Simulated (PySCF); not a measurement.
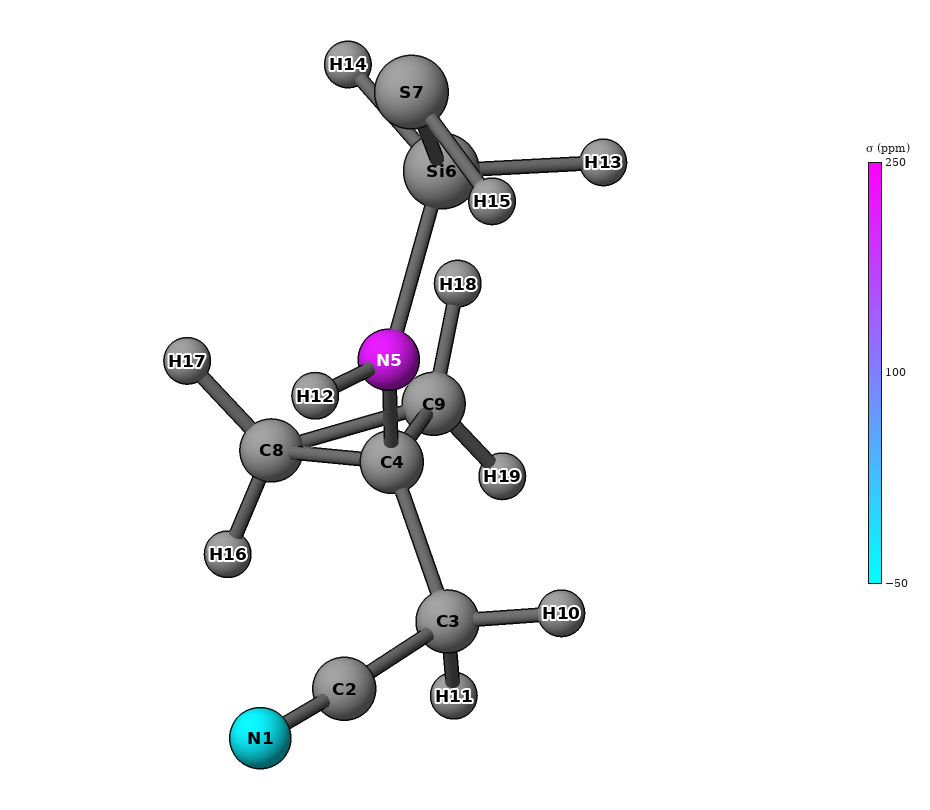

Atoms are coloured by their isotropic NMR shieldings (N only, the others grey). Computed geometry: GFN2-xTB optimisation. No frequency run is at hand to confirm it as a minimum. Level of theory: GIAO PBE0/pcSseg-1 NMR shielding, non-relativistic, gas phase (PySCF 2.14.0).

Give the isotropic NMR shieldings of the N atoms atom by atom.

```csv
atom,σ (ppm)
N1,−34.5
N5,216.0
```

The geometry is semi-empirical. Around Si such bond lengths and angles can be off by a tenth of an ångström or more and by several degrees, and values that hang on the shape move with them.

Run time: the PBE0/pcSseg-1 NMR shielding run behind this (19 atoms in its input) took 86 s (wall time) on one thread of Arm Neoverse N1, with a peak memory of 1 GiB. The host was shared with other jobs, which can slow a run.
